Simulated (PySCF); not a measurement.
# C5H10 (1-pentene): the cost of one run

The runs use PySCF 2.14.0, with density-fitted response routines of our own; the level of theory stands in each step. All values are computed, except where a source is named. Atoms are numbered from 0 throughout.

## (1) Starting geometry

15 atoms, charge 0, multiplicity 1; geometry from: MMFF94s. The atoms were then displaced at random by about 0.03 Å, so the start is not that level's minimum.

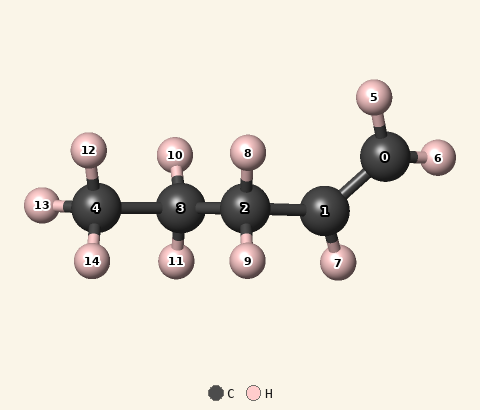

The starting geometry (carbon dark grey, hydrogen pink), atoms numbered.

## (2) Optimising the geometry at PBE0-D3(BJ)/def2-SVP

Job settings and geometry (Å):

```
{"job": {"xc": "PBE0", "basis": "def2-SVP", "d3": "d3bj", "grid": 1, "shake": 0.03, "kind": "geom"}, "charge": 0, "multiplicity": 1}
C      2.524910     0.839020     0.310950
C      1.605230    -0.070820    -0.079590
C      0.206240    -0.283060     0.509340
C     -0.741780    -0.107830    -0.515940
C     -2.223300    -0.368740     0.072790
H      2.195380     1.640660     1.070840
H      3.463310     1.015100    -0.175250
H      1.974080    -0.731420    -0.872030
H      0.092560     0.436950     1.423520
H      0.227580    -1.294810     0.988020
H     -0.834480     0.884620    -0.910090
H     -0.673400    -0.819510    -1.309640
H     -2.498790     0.396980     0.880290
H     -3.042700    -0.220790    -0.635250
H     -2.307610    -1.392470     0.516240
```

Launch:

```sh
> OMP_NUM_THREADS=1 python probes_run.py task.json out
```

This one command runs all jobs of the session in turn.

Q: Estimate the wall time and peak memory of this first job on 1 thread of Intel Xeon Platinum 8488C, shared host.

About 32 s, with a peak of 0.51 GiB.
